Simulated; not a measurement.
# AlClH₂O₂Si with the probe H2O: a probe moved round a molecule

How does the energy of AlClH₂O₂Si (SMILES [Cl][Al]1[O][SiH2][O]1) with the probe H2O change over two coordinates at once? A grid of runs gives the map.

Computed with an electronic-structure code. Level: RHF/def2-SVPD.

## Step 1: The starting structure

SMILES `[Cl][Al]1[O][SiH2][O]1`, 7 atoms, charge 0, spin multiplicity 1.

Atoms are counted from 1 here; the program's logs count them from 0.

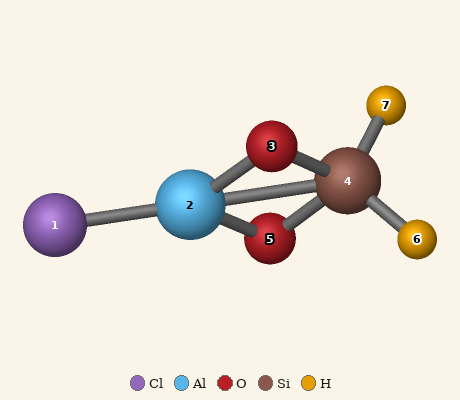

The starting geometry (chlorine purple, aluminium blue, oxygen red, silicon brown, hydrogen amber); atoms are numbered from 1 in the order of the file.

Coordinates:

```xyz
7
charge 0, multiplicity 1
Cl   -2.3444   -2.4448   -0.5096
Al   -0.9108   -0.9597   -0.2014
O    -0.7710    0.7450   -0.6382
Si    0.7599    0.7672    0.1536
O     0.6601   -0.8944    0.6012
H     0.7781    1.6802    1.3404
H     1.8893    1.0385   -0.7917
```

This geometry comes from a loose relaxation at PBE in a small basis, which is not shown.

## Step 2: Geometry optimisation

input.yaml reads:

```yaml
crystal:
  periodic: [false, false, false]
  atoms:
    - { symbol: Cl, position_ang: [-2.344425, -2.444784, -0.509596] }
    - { symbol: Al, position_ang: [-0.910761, -0.959683, -0.201412] }
    - { symbol: O, position_ang: [-0.771041, 0.744974, -0.638199] }
    - { symbol: Si, position_ang: [0.759919, 0.767206, 0.153576] }
    - { symbol: O, position_ang: [0.660134, -0.8944, 0.601154] }
    - { symbol: H, position_ang: [0.778139, 1.680236, 1.340423] }
    - { symbol: H, position_ang: [1.889335, 1.038451, -0.791745] }
basis:
  gaussian: { orbitals: def2-SVPD }
hamiltonian:
  xc: hf
output:
  forces: true
relax:
  f_tol: 0.003
  max_steps: 120
```

On the command line:

```
> dft run input.yaml --threads 1 --pin off --max-ram 2560MiB --backend cpu --events-out ev --progress --plain --runs-dir out
```

The log of the run:

```text
Warning: RAYON_NUM_THREADS=1 ignored (pool sized by the plan → 1); use --threads N
The last accepted step is kept in <dir> (removed where the run ends without a failure and the disk answers)
Engine: dft, aarch64-unknown-linux-gnu
Functional definition: HF
  exchange = exact_x
  correlation = 0
1339 factors; integrals over basis functions are off by at most 3.6e-4 eV
mean field evaluation 1: about -31044.3014 eV, gradient 5.2e1 eV
mean field evaluation 2: about -31044.3272 eV, gradient 5.2e1 eV
mean field evaluation 4: about -31049.8076 eV, gradient 3.0e0 eV
mean field evaluation 8: about -31049.8568 eV, gradient 6.1e-2 eV
mean field -31049.85684413 eV, -1141.0611926729 hartree, gradient 4.3e-5 eV, S^2 0.000000; 0 other end points of the search recorded, 0 dependent functions left out
the calculation of the forces begins
reference -31049.85684413 eV, -1141.0611926729 hartree; 31, 31 occupied and 106, 106 virtual orbitals, 1339 factors
relax step   1: F+E_penalty+E_count = -31049.85684413 eV  Δ(F+E_penalty+E_count) = +0.000e0 eV  max|allowed force component| = 1.360e0 eV/Å  Δτ_max = 0.0000 Å  (36 SCF iters, accepted)
these checks for a lower state are left out or cut short: starts, cluster_reference, orbital_swaps, neighbouring_geometries, increment
1339 factors; integrals over basis functions are off by at most 3.5e-4 eV
mean field evaluation 16: about -31049.9632 eV, gradient 3.4e-4 eV
mean field -31049.96324870 eV, -1141.0651029688 hartree, gradient 6.8e-5 eV, S^2 0.000000; 0 other end points of the search recorded, 0 dependent functions left out
the calculation of the forces begins
reference -31049.96324870 eV, -1141.0651029688 hartree; 31, 31 occupied and 106, 106 virtual orbitals, 1339 factors
relax step   2: F+E_penalty+E_count = -31049.96324870 eV  Δ(F+E_penalty+E_count) = -1.064e-1 eV  max|allowed force component| = 6.719e-1 eV/Å  Δτ_max = 0.0384 Å  (33 SCF iters, accepted)
these checks for a lower state are left out or cut short: starts, cluster_reference, orbital_swaps, neighbouring_geometries, increment
1339 factors; integrals over basis functions are off by at most 3.5e-4 eV
mean field -31049.98752075 eV, -1141.0659949502 hartree, gradient 6.2e-5 eV, S^2 0.000000; 0 other end points of the search recorded, 0 dependent functions left out
the calculation of the forces begins
reference -31049.98752075 eV, -1141.0659949502 hartree; 31, 31 occupied and 106, 106 virtual orbitals, 1339 factors
relax step   3: F+E_penalty+E_count = -31049.98752075 eV  Δ(F+E_penalty+E_count) = -2.427e-2 eV  max|allowed force component| = 1.444e-1 eV/Å  Δτ_max = 0.0141 Å  (33 SCF iters, accepted)
these checks for a lower state are left out or cut short: starts, cluster_reference, orbital_swaps, neighbouring_geometries, increment
1339 factors; integrals over basis functions are off by at most 3.5e-4 eV
mean field evaluation 32: about -31049.9876 eV, gradient 2.3e-5 eV
mean field -31049.98764893 eV, -1141.0659996607 hartree, gradient 6.1e-5 eV, S^2 0.000000; 0 other end points of the search recorded, 0 dependent functions left out
the calculation of the forces begins
reference -31049.98764893 eV, -1141.0659996607 hartree; 31, 31 occupied and 106, 106 virtual orbitals, 1339 factors
relax step   4: F+E_penalty+E_count = -31049.98764893 eV  Δ(F+E_penalty+E_count) = -1.282e-4 eV  max|allowed force component| = 5.903e-2 eV/Å  Δτ_max = 0.0087 Å  (33 SCF iters, accepted)
these checks for a lower state are left out or cut short: starts, cluster_reference, orbital_swaps, neighbouring_geometries, increment
1339 factors; integrals over basis functions are off by at most 3.5e-4 eV
mean field -31049.98813763 eV, -1141.0660176200 hartree, gradient 6.1e-5 eV, S^2 0.000000; 0 other end points of the search recorded, 0 dependent functions left out
the calculation of the forces begins
reference -31049.98813763 eV, -1141.0660176200 hartree; 31, 31 occupied and 106, 106 virtual orbitals, 1339 factors
relax step   5: F+E_penalty+E_count = -31049.98813763 eV  Δ(F+E_penalty+E_count) = -4.887e-4 eV  max|allowed force component| = 1.297e-3 eV/Å  Δτ_max = 0.0056 Å  (34 SCF iters, accepted)
1339 factors; integrals over basis functions are off by at most 3.5e-4 eV
mean field -31049.98813763 eV, -1141.0660176200 hartree, gradient 6.1e-5 eV, S^2 0.000000; 1 other end points of the search recorded, 0 dependent functions left out
the calculation of the forces begins
reference -31049.98813763 eV, -1141.0660176200 hartree; 31, 31 occupied and 106, 106 virtual orbitals, 1339 factors
Total energy: -31049.98813763 eV, -1141.0660176200 hartree
Atom 0 at    -2.332464    -2.430223    -0.504458 Å, force    -0.000348    -0.000224     0.000110 eV/Å
Atom 1 at    -0.906682    -0.956085    -0.201137 Å, force    -0.000416    -0.001115    -0.000996 eV/Å
Atom 2 at    -0.740921     0.710794    -0.614372 Å, force     0.000732    -0.000322     0.001270 eV/Å
Atom 3 at     0.755387     0.762197     0.152241 Å, force     0.000601     0.000036    -0.000678 eV/Å
Atom 4 at     0.631691    -0.861352     0.574208 Å, force    -0.000712     0.001297     0.000030 eV/Å
Atom 5 at     0.783042     1.665392     1.314969 Å, force    -0.000421     0.000471     0.001108 eV/Å
Atom 6 at     1.871248     1.041277    -0.767250 Å, force     0.000565    -0.000143    -0.000842 eV/Å
Dipole moment:    -0.018824    -0.019315    -0.003807 e Å
```

Run time: 50 s. Hardware: 1 thread of Arm Neoverse N1, shared host; peak memory 0.32 GiB.

Relaxation path:

| step | energy from step 1 (eV) | largest force component (eV/Å) |
| --- | --- | --- |
| 1 | 0.0000 | 1.3602 |
| 2 | -0.1064 | 0.6719 |
| 3 | -0.1307 | 0.1444 |
| 4 | -0.1308 | 0.0590 |
| 5 | -0.1313 | 0.0013 |

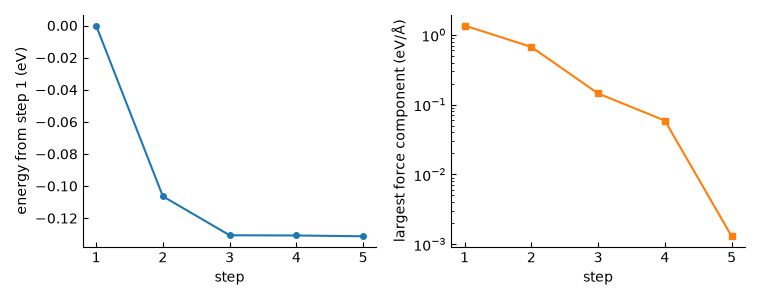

Energy and largest force along the relaxation.

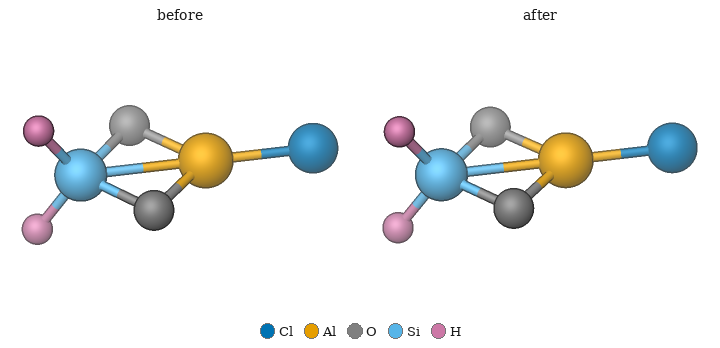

The geometry before (left) and after (right).

Distances of close pairs at the start and the end, largest changes first:

| bond | before (Å) | after (Å) | change (Å) |
| --- | --- | --- | --- |
| O3–Si4 | 1.724 | 1.682 | -0.042 |
| Si4–O5 | 1.724 | 1.682 | -0.042 |
| Al2–O3 | 1.765 | 1.725 | -0.040 |
| Al2–O5 | 1.765 | 1.725 | -0.040 |
| Si4–H7 | 1.498 | 1.473 | -0.025 |
| Si4–H6 | 1.498 | 1.473 | -0.025 |
| Cl1–Al2 | 2.087 | 2.073 | -0.014 |
| Al2–Si4 | 2.429 | 2.417 | -0.012 |

## Step 3: Reference run: H₂O, relaxed

input.yaml reads:

```yaml
crystal:
  periodic: [false, false, false]
  atoms:
    - { symbol: O, position_ang: [0.0, 0.0, -0.00315] }
    - { symbol: H, position_ang: [0.768782, 0.0, 0.591575] }
    - { symbol: H, position_ang: [-0.768782, 0.0, 0.591575] }
basis:
  gaussian: { orbitals: def2-SVPD }
hamiltonian:
  xc: hf
output:
  forces: true
relax:
  f_tol: 0.003
  max_steps: 120
```

On the command line:

```
> dft run input.yaml --threads 1 --pin off --max-ram 2560MiB --backend cpu --events-out ev --progress --plain --runs-dir out
```

The log of the run:

```text
Warning: RAYON_NUM_THREADS=1 ignored (pool sized by the plan → 1); use --threads N
The last accepted step is kept in <dir> (removed where the run ends without a failure and the disk answers)
Engine: dft, aarch64-unknown-linux-gnu
Functional definition: HF
  exchange = exact_x
  correlation = 0
332 factors; their error is unknown
mean field evaluation 1: about -2065.5387 eV, gradient 3.1e1 eV
mean field evaluation 2: about -2066.6157 eV, gradient 1.9e1 eV
mean field evaluation 4: about -2067.2548 eV, gradient 3.1e-1 eV
mean field evaluation 8: about -2067.3306 eV, gradient 6.2e-4 eV
mean field -2067.33057993 eV, -75.9729975256 hartree, gradient 1.2e-5 eV, S^2 0.000000; 0 other end points of the search recorded, 0 dependent functions left out
the calculation of the forces begins
reference -2067.33057993 eV, -75.9729975256 hartree; 5, 5 occupied and 34, 34 virtual orbitals, 332 factors
relax step   1: F+E_penalty+E_count = -2067.33057993 eV  Δ(F+E_penalty+E_count) = +0.000e0 eV  max|allowed force component| = 2.019e0 eV/Å  Δτ_max = 0.0000 Å  (28 SCF iters, accepted)
these checks for a lower state are left out or cut short: starts, cluster_reference, orbital_swaps, neighbouring_geometries, increment
332 factors; their error is unknown
mean field evaluation 16: about -2067.3748 eV, gradient 1.1e-4 eV
mean field -2067.37479544 eV, -75.9746224153 hartree, gradient 5.8e-6 eV, S^2 0.000000; 0 other end points of the search recorded, 0 dependent functions left out
the calculation of the forces begins
reference -2067.37479544 eV, -75.9746224153 hartree; 5, 5 occupied and 34, 34 virtual orbitals, 332 factors
relax step   2: F+E_penalty+E_count = -2067.37479544 eV  Δ(F+E_penalty+E_count) = -4.422e-2 eV  max|allowed force component| = 5.080e-1 eV/Å  Δτ_max = 0.0170 Å  (26 SCF iters, accepted)
these checks for a lower state are left out or cut short: starts, cluster_reference, orbital_swaps, neighbouring_geometries, increment
332 factors; their error is unknown
mean field -2067.37714843 eV, -75.9747088864 hartree, gradient 6.0e-6 eV, S^2 0.000000; 0 other end points of the search recorded, 0 dependent functions left out
the calculation of the forces begins
reference -2067.37714843 eV, -75.9747088864 hartree; 5, 5 occupied and 34, 34 virtual orbitals, 332 factors
relax step   3: F+E_penalty+E_count = -2067.37714843 eV  Δ(F+E_penalty+E_count) = -2.353e-3 eV  max|allowed force component| = 6.684e-2 eV/Å  Δτ_max = 0.0053 Å  (28 SCF iters, accepted)
these checks for a lower state are left out or cut short: starts, cluster_reference, orbital_swaps, neighbouring_geometries, increment
332 factors; their error is unknown
mean field evaluation 32: about -2067.3775 eV, gradient 5.9e-6 eV
mean field -2067.37753790 eV, -75.9747231989 hartree, gradient 5.9e-6 eV, S^2 0.000000; 0 other end points of the search recorded, 0 dependent functions left out
the calculation of the forces begins
reference -2067.37753790 eV, -75.9747231989 hartree; 5, 5 occupied and 34, 34 virtual orbitals, 332 factors
relax step   4: F+E_penalty+E_count = -2067.37753790 eV  Δ(F+E_penalty+E_count) = -3.895e-4 eV  max|allowed force component| = 3.640e-3 eV/Å  Δτ_max = 0.0039 Å  (28 SCF iters, accepted)
these checks for a lower state are left out or cut short: starts, cluster_reference, orbital_swaps, neighbouring_geometries, increment
332 factors; their error is unknown
mean field -2067.37753854 eV, -75.9747232225 hartree, gradient 5.9e-6 eV, S^2 0.000000; 0 other end points of the search recorded, 0 dependent functions left out
the calculation of the forces begins
reference -2067.37753854 eV, -75.9747232225 hartree; 5, 5 occupied and 34, 34 virtual orbitals, 332 factors
relax step   5: F+E_penalty+E_count = -2067.37753854 eV  Δ(F+E_penalty+E_count) = -6.408e-7 eV  max|allowed force component| = 1.626e-5 eV/Å  Δτ_max = 0.0002 Å  (28 SCF iters, accepted)
332 factors; their error is unknown
mean field -2067.37753854 eV, -75.9747232225 hartree, gradient 5.9e-6 eV, S^2 0.000000; 1 other end points of the search recorded, 0 dependent functions left out
the calculation of the forces begins
reference -2067.37753854 eV, -75.9747232225 hartree; 5, 5 occupied and 34, 34 virtual orbitals, 332 factors
Total energy: -2067.37753854 eV, -75.9747232225 hartree
Atom 0 at    -0.000000     0.000000     0.017128 Å, force    -0.000000    -0.000000    -0.000005 eV/Å
Atom 1 at     0.756001    -0.000000     0.581436 Å, force     0.000016     0.000000     0.000002 eV/Å
Atom 2 at    -0.756001     0.000000     0.581436 Å, force    -0.000016     0.000000     0.000002 eV/Å
Dipole moment:    -0.000000     0.000000     0.413078 e Å
```

It took 1 s on 1 thread of Arm Neoverse N1, shared host; peak memory 0.076 GiB.

The steps of the relaxation:

| step | energy from step 1 (eV) | largest force component (eV/Å) |
| --- | --- | --- |
| 1 | 0.0000 | 2.0188 |
| 2 | -0.0442 | 0.5080 |
| 3 | -0.0466 | 0.0668 |
| 4 | -0.0470 | 0.0036 |
| 5 | -0.0470 | 0.0000 |

Distances of close pairs at the start and the end, largest changes first:

| bond | before (Å) | after (Å) | change (Å) |
| --- | --- | --- | --- |
| O1–H3 | 0.972 | 0.943 | -0.029 |
| O1–H2 | 0.972 | 0.943 | -0.029 |

[end of part 1 of 2]
